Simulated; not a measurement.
# Simulated STM of Ti(0001)-c(4x2)-Co, hcp site, part 2 of 3

Wanted: filled- and empty-state images of Ti(0001)-c(4x2)-Co, hcp site.

Plane-wave DFT, PBE-D3(BJ), built-in PAW (the session's first sound run).

So far: Starting point; Relaxation.

### 2. Relaxation (continued)

Site moment by atom:

```tsv
atom	site moment (μB)
Ti1	0.525
Ti2	0.530
Ti3	0.553
Ti4	0.530
Ti5	-0.058
Ti6	-0.049
Ti7	-0.053
Ti8	-0.049
Ti9	0.017
Ti10	0.016
Ti11	0.029
Ti12	0.016
Ti13	0.006
Ti14	-0.006
Ti15	-0.005
Ti16	-0.006
Co17	0.009
```

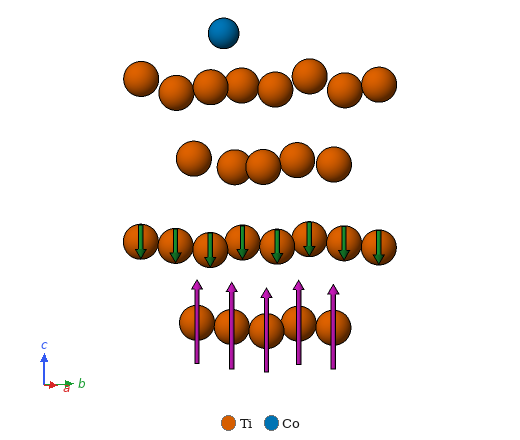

Site moment as arrows, the longest 0.553 μB. Up and down stand for the sign. Arrows give size and sign along the axis of quantisation, drawn up and down the page. Each arrow also spans its atom, so small moments look longer than they are. The two directions have two colours. Some periodic images of atoms are drawn too.

The relaxation took 11 steps and lowered the energy by 1.7 eV; the largest force on the free atoms ends at 0.013 eV/Å.

The work function of the upper face is 4.09 eV.

### 3. Images and spectra

This step: plane-wave DFT, PBE-D3(BJ), built-in PAW; Tersoff-Hamann images.

In the Tersoff-Hamann model the current follows the density of the states between the Fermi level and the bias, at the tip's place. That density is a faint tail, so the mesh is dense, empty bands are added and converged tightly, and narrow windows give the spectrum.

The input, input.yaml:

```yaml
crystal:
  lattice:
    - [5.9, 0.0, 0.0]
    - [0.0, 5.1095498823, 0.0]
    - [0.0, 0.0, 26.3945888872]
  atoms:
    - { symbol: Ti, position: [0.0, 0.33333333, 0.3220357035] }
    - { symbol: Ti, position: [0.25, 0.83333333, 0.3220357035] }
    - { symbol: Ti, position: [0.5, 0.33333333, 0.3220357035] }
    - { symbol: Ti, position: [0.75, 0.83333333, 0.3220357035] }
    - { symbol: Ti, position: [0.0, 0.0, 0.4107773774] }
    - { symbol: Ti, position: [0.25, 0.5, 0.4107773774] }
    - { symbol: Ti, position: [0.5, 0.0, 0.4107773774] }
    - { symbol: Ti, position: [0.75, 0.5, 0.4107773774] }
    - { symbol: Ti, position: [0.0, 0.3147863466, 0.4998538983] }
    - { symbol: Ti, position: [0.2349485222, 0.8305850225, 0.4989519278] }
    - { symbol: Ti, position: [0.5, 0.351017836, 0.4949096198] }
    - { symbol: Ti, position: [0.7650514778, 0.8305850225, 0.4989519278] }
    - { symbol: Ti, position: [0.0, 0.0019671644, 0.5870638081] }
    - { symbol: Ti, position: [0.2577020226, 0.4922786693, 0.5808992082] }
    - { symbol: Ti, position: [0.5, 0.0051011844, 0.5764403297] }
    - { symbol: Ti, position: [0.7422979774, 0.4922786693, 0.5808992082] }
    - { symbol: Co, position: [0.5, 0.2853661367, 0.640091768], spin: 2.0 }
magnetization:
  spin_polarized: true
kpoints:
  mp_grid: { grid: [10, 12, 1] }
hamiltonian:
  xc: pbe
  dispersion: d3bj
scf:
  occupations: { method: fermi_dirac, width: 0.05 }
  convergence: { dr2_threshold: 1.0e-09 }
  n_extra_bands: 33
efield:
  axis: 3
  dipole_correction: true
  ramp_position: 0.97
  ramp_width: 0.06
output:
  band_densities:
    - { e_range: [-0.1, 0] }
    - { e_range: [-0.5, 0] }
    - { e_range: [-1.0, 0] }
    - { e_range: [0, 0.1] }
    - { e_range: [0, 0.5] }
    - { e_range: [0, 1.0] }
    - { e_range: [-2.0, -1.8] }
    - { e_range: [-1.8, -1.6] }
    - { e_range: [-1.6, -1.4] }
    - { e_range: [-1.4, -1.2] }
    - { e_range: [-1.2, -1.0] }
    - { e_range: [-1.0, -0.8] }
    - { e_range: [-0.8, -0.6] }
    - { e_range: [-0.6, -0.4] }
    - { e_range: [-0.4, -0.2] }
    - { e_range: [-0.2, 0.0] }
    - { e_range: [0.0, 0.2] }
    - { e_range: [0.2, 0.4] }
    - { e_range: [0.4, 0.6] }
    - { e_range: [0.6, 0.8] }
    - { e_range: [0.8, 1.0] }
    - { e_range: [1.0, 1.2] }
    - { e_range: [1.2, 1.4] }
    - { e_range: [1.4, 1.6] }
    - { e_range: [1.6, 1.8] }
    - { e_range: [1.8, 2.0] }
  band_residual_tolerance: 0.0001
  dos: { projected: true, e_range: [-5, 4] }
  write_potential: true
  write_density: true
  volumetric_format: npy
```

Started as:

```console
> dft run input.yaml --threads 4 --pin off --max-ram 12288MiB --backend cpu --events-out ev --progress --plain --runs-dir out
```

Numbers of over 12 decimals in the logs are rounded to 6 here.

Log:

```text
[...]
Crystal: 17 atoms, lattice volume = 795.700 Å³
Basis set: ecut = 420 eV, 15527 PW (Γ)
Bands: 138, of which v1, the nominal top of the filled ones, is band 105 counted from 1 (104 counted from 0)
Symmetry: 2 space group operations
k-points: 42 of 120 (time reversal used)
[...]
Starting moments: Σ|m| = 2 μB on 1 of 17 sites
[...]
SCF iter   1: F=—  HF=-45134.509022 eV  |F-HF|=—  |Δ(HF+E_count)|=         —  Δρ=3.53e-2 (↑3.53e-2 ↓3.19e-2)  dr2=2.95e2  dr2_m=2.76e0  M=0.285 μB ∫|m|=1.235 μB  β_m=0.35  ethr=3.10e-3  p=0.000 e·Å  D=1.12e-7 V/Å  ΔV_dip=-0.00 eV  dr2_dipole=1.80e1  V_vac-E_F(+/−)=8.04/8.04 eV  ⟨swp⟩=10.4  Hψ=55232  notcnv=0  defer=18
[...]
SCF iter  58: F=-45120.690841 eV  HF=-45120.690841 eV  |F-HF|=1.31e-10  |Δ(HF+E_count)|=  2.98e-10  Δρ=2.89e-8 (↑2.80e-8 ↓2.89e-8)  dr2=1.72e-11  dr2_m=4.06e-12  M=-3.923 μB ∫|m|=4.623 μB  ethr=1.00e-12  p=0.023 e·Å  D=5.14e-3 V/Å  ΔV_dip=-0.14 eV  dr2_dipole=1.43e-12  V_vac-E_F(+/−)=4.08/4.21 eV  ⟨swp⟩=1.2  Hψ=23886  notcnv=0
SCF 1 converged in 58 iterations: F = -45120.690841 eV  dr2 = 1.72e-11
[...]
Starting moments: Σ|m| = 4.38 μB on 5 of 17 sites
SCF iter   1: F=—  HF=-45134.019502 eV  |F-HF|=—  |Δ(HF+E_count)|=         —  Δρ=3.26e-2 (↑3.26e-2 ↓3.21e-2)  dr2=2.24e2  dr2_m=3.20e0  M=-0.017 μB ∫|m|=1.994 μB  β_m=0.30  ethr=3.10e-3  p=0.000 e·Å  D=1.12e-7 V/Å  ΔV_dip=-0.00 eV  dr2_dipole=6.82e0  V_vac-E_F(+/−)=8.13/8.13 eV  ⟨swp⟩=10.4  Hψ=54971  notcnv=0  defer=29
[...]
efield: sawtooth ramp at fractional position 0.9700 (kept from the solve that this one continues, or follows in the run), width 0.0600; the density the first Hamiltonian is built on has a dipole p = 0.000 e·Å; the dipole correction subtracts the counter field D = 1.12e-7 V/Å, which shifts the + side's vacuum level by -0.00 eV against the − side's; the planar-averaged density in the ramp window peaks in size at 3.3e-6 e/Å³
[...]
SCF iter   2: F=—  HF=-45123.569953 eV  |F-HF|=—  |Δ(HF+E_count)|=    1.04e1  Δρ=2.16e-2 (↑2.16e-2 ↓1.87e-2)  dr2=7.90e1  dr2_m=1.54e0  M=0.022 μB ∫|m|=2.039 μB  β_m=0.47  ethr=3.10e-3  p=0.148 e·Å  D=3.36e-2 V/Å  ΔV_dip=-0.89 eV  dr2_dipole=7.88e0  V_vac-E_F(+/−)=5.70/6.58 eV  ⟨swp⟩=5.3  Hψ=29244  notcnv=0  defer=383
[...]
SCF iter  17: F=—  HF=-45120.690646 eV  |F-HF|=—  |Δ(HF+E_count)|=   3.39e-3  Δρ=3.60e-4 (↑2.96e-4 ↓3.60e-4)  dr2=1.23e-2  dr2_m=5.83e-4  M=-3.993 μB ∫|m|=4.593 μB  β_m=0.57  ethr=3.97e-7  p=0.029 e·Å  D=6.57e-3 V/Å  ΔV_dip=-0.17 eV  dr2_dipole=5.70e-3  V_vac-E_F(+/−)=4.07/4.25 eV  ⟨swp⟩=4.2  Hψ=26985  notcnv=0  defer=293  recentre
[...]
NSCF: frozen V_eff on 42 k-points
[...]
SCF converged after 58 iterations
an eigenvalue changed by more than its tolerance at an iteration that met the thresholds in force, so the SCF went on 1 time: the last check found none over its tolerance
Magnetization: -3.9233 μB (102.5383 up, 106.4617 down)
Absolute magnetization: 4.6259 μB (∫|ρ↑−ρ↓|, with the PAW one-centre terms)
[...]
Per-site moments (μB) at R_I (Å): [(-0.633135, 1.194628), (-0.637191, 1.194628), (-0.668982, 1.194628), (-0.637191, 1.194628), (0.066099, 1.173077), (0.051690, 1.143624), (0.052556, 1.177470), (0.051690, 1.143624), (-0.025396, 1.145400), (-0.019558, 1.123921), (-0.040849, 1.143624), (-0.019558, 1.123921), (-0.012217, 1.155985), (0.0064084, 0.976358), (0.00507499, 0.910615), (0.0064084, 0.976358), (-0.023438, 0.910615)]
Free energy (F): -45120.690841 eV
[...]
Internal energy: -45120.479303 eV  (E = F + TS)
E sigma→0 (E₀):  -45120.585072 eV
Entropy (-TS):   -0.211538 eV (-12.443 meV/atom)
Fermi energy:    2.379387 eV
Dipole field:    D = 0.005143 V/Å  (p = 0.022614 e·Å, saw-weighted, corrected)
Work function:   Φ+ = 4.0777 eV   Φ− = 4.2134 eV
[...]
--- Band table (eV; the first three rows and the last of 84) ---
  k-point 0 ↑: bands = [... 101 lower, 2.4170, 2.4336, 2.6188, 2.6773, 2.7010, 2.7498, 2.7651, 2.8062, ... 29 higher]
  k-point 1 ↑: bands = [... 101 lower, 2.4636, 2.4652, 2.6082, 2.7015, 2.7295, 2.7685, 2.8650, 2.8792, ... 29 higher]
  k-point 2 ↑: bands = [... 101 lower, 2.5174, 2.5585, 2.5747, 2.7300, 2.7703, 2.8582, 2.8698, 2.9235, ... 29 higher]
  k-point 41 ↓: bands = [... 101 lower, 1.8219, 1.8396, 1.8820, 1.8984, 2.0365, 2.1246, 2.3802, 2.4156, ... 29 higher]
--- Band densities, each state counted as filled ---
  window                                       electrons  max residual (eV)  cut levels
  e_range: [-0.1, 0]                 0.975000 + 0.950000             2.6e-6           0
  e_range: [-0.5, 0]                 4.208333 + 6.250000             2.8e-6           0
  e_range: [-1, 0]                 11.466667 + 13.550000             2.8e-6           0
  e_range: [0, 0.1]                  1.741667 + 1.466667             5.5e-6           0
  e_range: [0, 0.5]                  7.683333 + 7.316667             2.8e-5           0
  e_range: [0, 1]                  18.775000 + 16.858333             4.8e-5           0
  e_range: [-2, -1.8]                2.241667 + 2.383333             1.3e-6           0
  e_range: [-1.8, -1.6]              2.925000 + 3.033333             1.1e-6           0
  e_range: [-1.6, -1.4]              2.750000 + 2.350000             1.1e-6           0
  e_range: [-1.4, -1.2]              2.341667 + 2.883333             1.0e-6           0
  e_range: [-1.2, -1]                2.083333 + 2.683333             1.0e-6           0
  e_range: [-1, -0.8]                2.050000 + 2.575000             7.8e-7           0
  e_range: [-0.8, -0.6]              3.883333 + 3.650000             2.0e-6           0
  e_range: [-0.6, -0.4]              2.575000 + 2.383333             2.5e-6           0
  e_range: [-0.4, -0.2]              1.283333 + 2.558333             2.2e-6           0
  e_range: [-0.2, 0]                 1.675000 + 2.383333             2.8e-6           0
  e_range: [0, 0.2]                  3.025000 + 3.008333             1.2e-5           0
  e_range: [0.2, 0.4]                3.200000 + 2.875000             1.3e-5           0
  e_range: [0.4, 0.6]                3.483333 + 3.050000             4.8e-5           0
  e_range: [0.6, 0.8]                3.866667 + 3.883333             4.7e-5           0
  e_range: [0.8, 1]                  5.200000 + 4.041667             4.4e-5           0
  e_range: [1, 1.2]                  3.358333 + 3.316667             3.0e-5           0
  e_range: [1.2, 1.4]                3.100000 + 3.516667             4.5e-6           0
  e_range: [1.4, 1.6]                3.275000 + 2.275000             3.9e-6           0
  e_range: [1.6, 1.8]                1.975000 + 2.625000             3.0e-6           0
  e_range: [1.8, 2]                  2.325000 + 2.883333             4.2e-6           0
```

Run time: 55 min. Hardware: 4 threads of Arm Neoverse V2, shared host; peak memory 9.3 GiB.

This step gave:

```
energy at zero smearing        : -45120.5851 eV
total moment                   : -3.923 μB
work function, upper face      : 4.078 eV
work function, lower face      : 4.213 eV
dipole along the normal        : 0.02261 e·Å
decay constant at -0.1 V       : 1.112 Å⁻¹
decay constant at -0.5 V       : 1.128 Å⁻¹
decay constant at -1 V         : 1.145 Å⁻¹
decay constant at +0.1 V       : 1.093 Å⁻¹
decay constant at +0.5 V       : 1.041 Å⁻¹
decay constant at +1 V         : 0.9960 Å⁻¹
step between the vacuum levels : -0.1357 eV
```

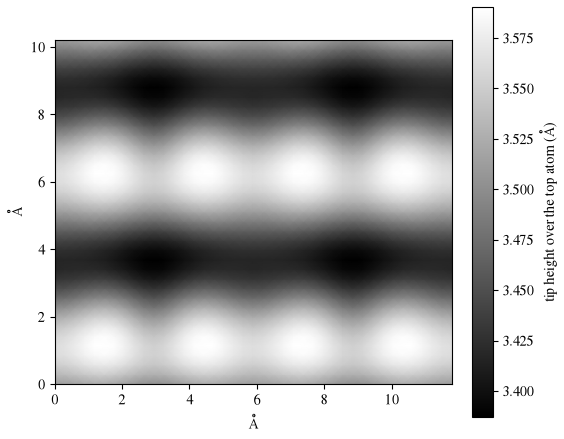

Tip height over the top atom over a1 and a2. Constant current at the density 7.576e-06 e/Å^3, sample bias +0.1 V. The cell is repeated, with its origin at the lower left corner.

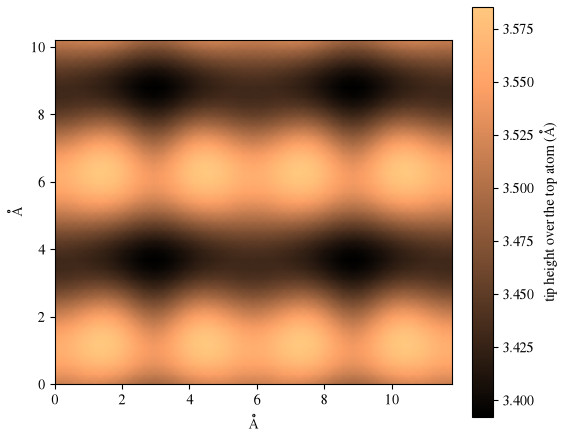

Tip height over the top atom over a1 and a2. Constant current at the density 7.419e-06 e/Å^3, sample bias +0.1 V, tip polarisation 0.4 along the up spin. The cell is repeated, with its origin at the lower left corner.

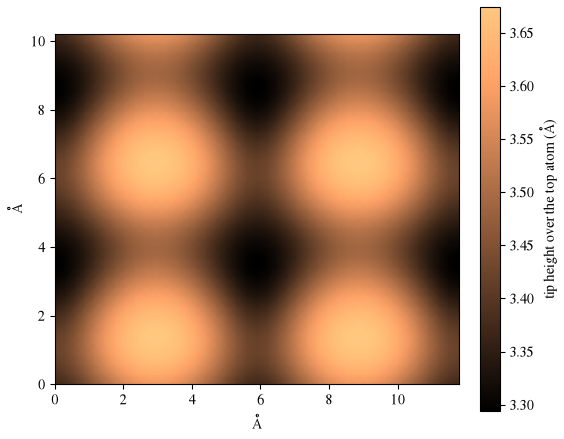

Tip height over the top atom over a1 and a2. Constant current at the density 3.268e-05 e/Å^3, sample bias +0.5 V, tip polarisation 0.4 along the up spin. The cell is repeated, with its origin at the lower left corner.

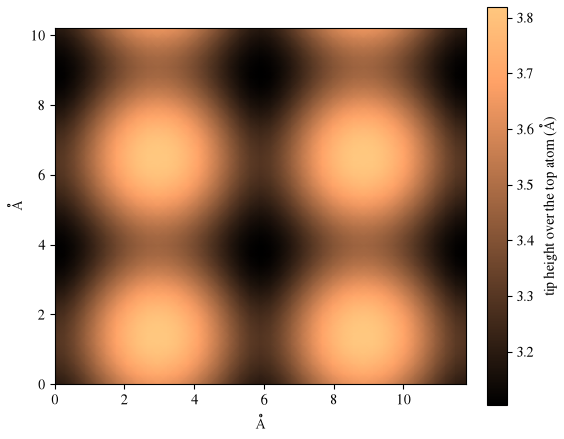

Tip height over the top atom over a1 and a2. Constant current at the density 1.002e-04 e/Å^3, sample bias +1 V, tip polarisation 0.4 along the up spin. The cell is repeated, with its origin at the lower left corner.

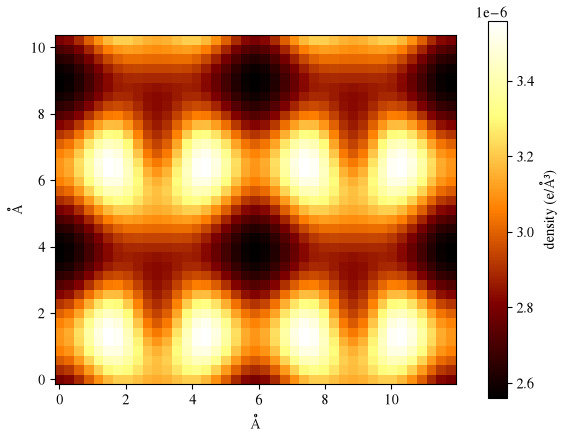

Density over a1 and a2. Constant height 3.5 Å over the top atom, sample bias -0.1 V, tip polarisation 0.4 along the up spin. The cell is repeated, with its origin at the lower left corner.

Table of local density of states 4 A over the top atom by energy, zero at the Fermi level; values in e/(Å³ eV):

```tsv
energy (eV)	mean over the cell	over Co (atom 17)	over Ti (atom 13)
-1.90	2.7e-6	4.3e-6	1.1e-6
-1.70	4.0e-6	8.7e-6	1.4e-6
-1.50	6.4e-6	1.5e-5	2.2e-6
-1.30	9.0e-6	2.4e-5	3.2e-6
-1.10	7.0e-6	1.9e-5	2.7e-6
-0.90	7.6e-6	1.2e-5	4.9e-6
-0.70	1.1e-5	1.5e-5	8.2e-6
-0.50	1.1e-5	2.1e-5	7.7e-6
-0.30	6.6e-6	1.1e-5	5.4e-6
-0.10	1.2e-5	1.1e-5	1.2e-5
-0.05	1.1e-5	1.0e-5	1.1e-5
0.05	2.5e-5	2.6e-5	2.7e-5
0.10	2.3e-5	2.4e-5	2.3e-5
0.30	2.3e-5	3.3e-5	1.6e-5
0.50	3.5e-5	6.4e-5	2.0e-5
0.70	4.0e-5	8.0e-5	2.1e-5
0.90	6.6e-5	1.4e-4	3.5e-5
1.10	5.3e-5	9.8e-5	3.9e-5
1.30	3.7e-5	7.9e-5	2.3e-5
1.50	1.2e-4	3.1e-4	4.6e-5
```

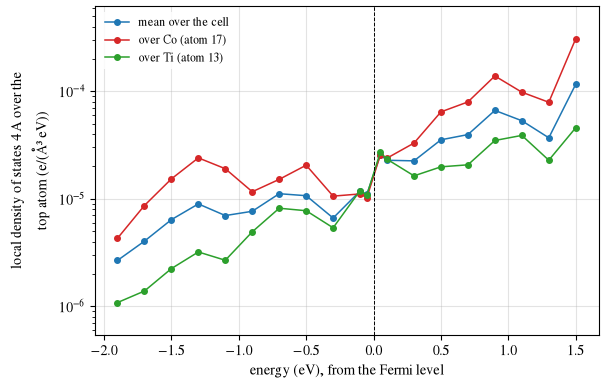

Local density of states 4 A over the top atom, plotted against energy.

The spin polarisation of the vacuum states at 4 A by energy, zero at the Fermi level:

```tsv
energy (eV)	mean over the cell	over Co (atom 17)	over Ti (atom 13)
-1.90	-0.0955	-0.107	-0.0605
-1.70	-0.0981	-0.134	-0.0777
-1.50	0.0730	0.0650	0.0917
-1.30	-0.112	-0.0988	-0.109
-1.10	0.197	0.163	0.192
-0.90	-0.229	-0.178	-0.300
-0.70	0.183	0.159	0.232
-0.50	-0.00171	-0.00808	-0.00978
-0.30	-0.0528	-0.0645	0.0307
-0.10	-0.151	-0.198	-0.157
-0.05	-0.229	-0.244	-0.269
0.05	-0.0470	-0.0917	-0.0349
0.10	-0.0311	-0.0177	-0.0618
0.30	0.203	0.152	0.293
0.50	-0.118	-0.0661	-0.172
0.70	0.0686	0.0324	0.0965
0.90	-0.0725	-0.0559	-0.0934
1.10	0.0798	0.0908	0.0474
1.30	0.0819	0.0179	0.211
1.50	-0.0604	-0.0620	-0.0884
```

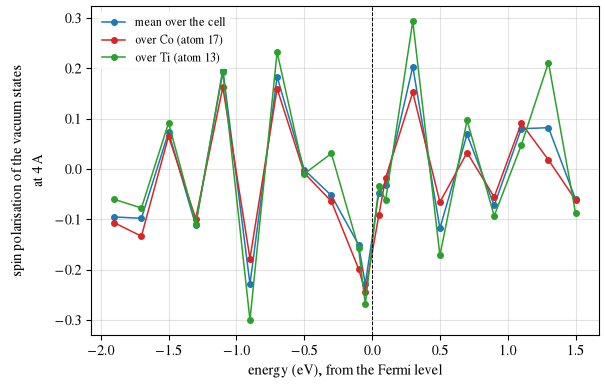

Spin polarisation of the vacuum states at 4 A, plotted against energy.

States from 0 to 1 eV. Table of planar mean of the window's density by height over the top atom:

```tsv
height over the top atom (Å)	planar mean of the window's density (e/Å³)
1.50	0.00444
1.75	0.00283
2.00	0.00178
2.25	0.00111
2.50	7.0e-4
2.75	4.3e-4
3.00	2.7e-4
3.25	1.6e-4
3.50	1.0e-4
3.75	6.1e-5
4.00	3.7e-5
4.25	2.3e-5
4.50	1.4e-5
4.75	8.3e-6
5.00	5.0e-6
5.25	3.0e-6
5.50	1.8e-6
5.75	1.1e-6
6.00	6.6e-7
6.25	4.0e-7
6.50	2.4e-7
6.75	1.5e-7
7.00	8.9e-8
7.25	5.5e-8
```

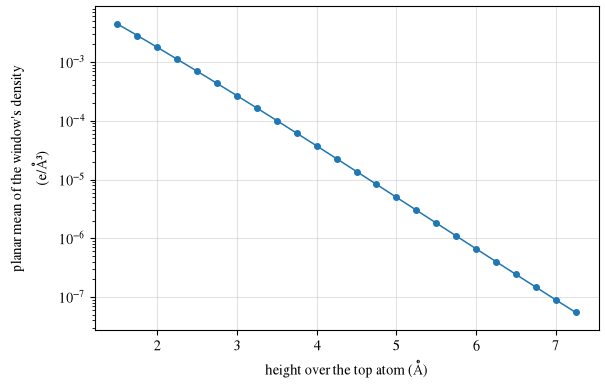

Planar mean of the window's density against height over the top atom.

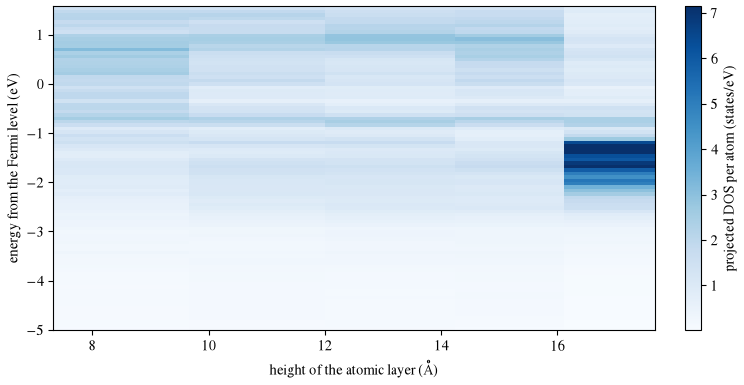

Projected DOS per atom over height of the atomic layer and energy from the Fermi level. Layers: Ti4 Ti4 Ti4 Ti4 Co from below.

Site moment by atom:

```tsv
atom	site moment (μB)
Ti1	-0.633
Ti2	-0.637
Ti3	-0.669
Ti4	-0.637
Ti5	0.066
Ti6	0.052
Ti7	0.053
Ti8	0.052
Ti9	-0.025
Ti10	-0.020
Ti11	-0.041
Ti12	-0.020
Ti13	-0.012
Ti14	0.006
Ti15	0.005
Ti16	0.006
Co17	-0.023
```

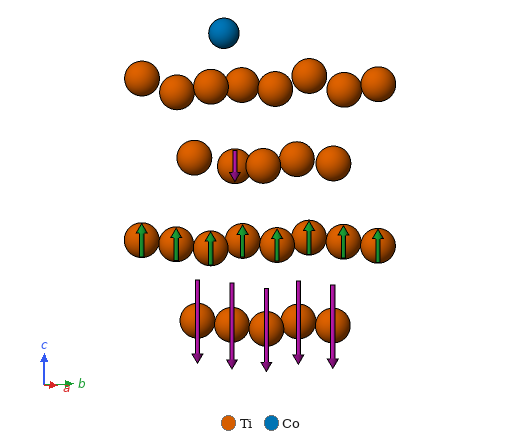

Site moment as arrows, the longest 0.669 μB. Up and down stand for the sign. Arrows give size and sign along the axis of quantisation, drawn up and down the page. Each arrow also spans its atom, so small moments look longer than they are. The two directions have two colours. Some periodic images of atoms are drawn too.

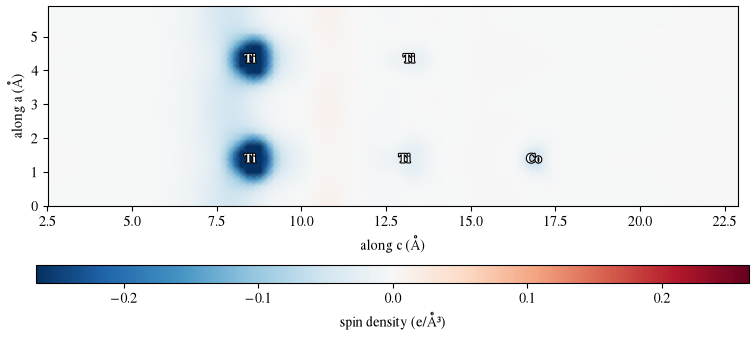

Spin density in the ca plane at fractional y = 0.315, with atoms of Ti and Co within 0.2 Å of it. The map starts off the cell's origin, so that atoms lie inside it. The far vacuum is left out of the map.

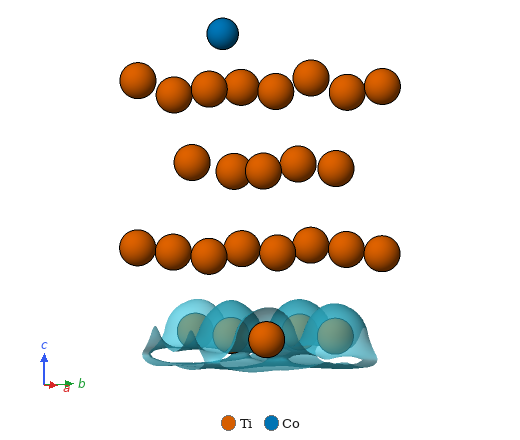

Surfaces of spin density = ±0.047 e/Å³, which hold about 50 % of the integral of its size. The two colours are the two signs.

(Part 2 of 3 ends here.)

[Logs are printed without paths, hosts, clocks, repeated set-up lines and the standing remarks that a program may print on its own settings, such as how far it seeks lower states.]

[Hosts, paths, dates, database ids (printed as entryN), source tags and the programs' standing remarks are cut or masked in the printed files.]
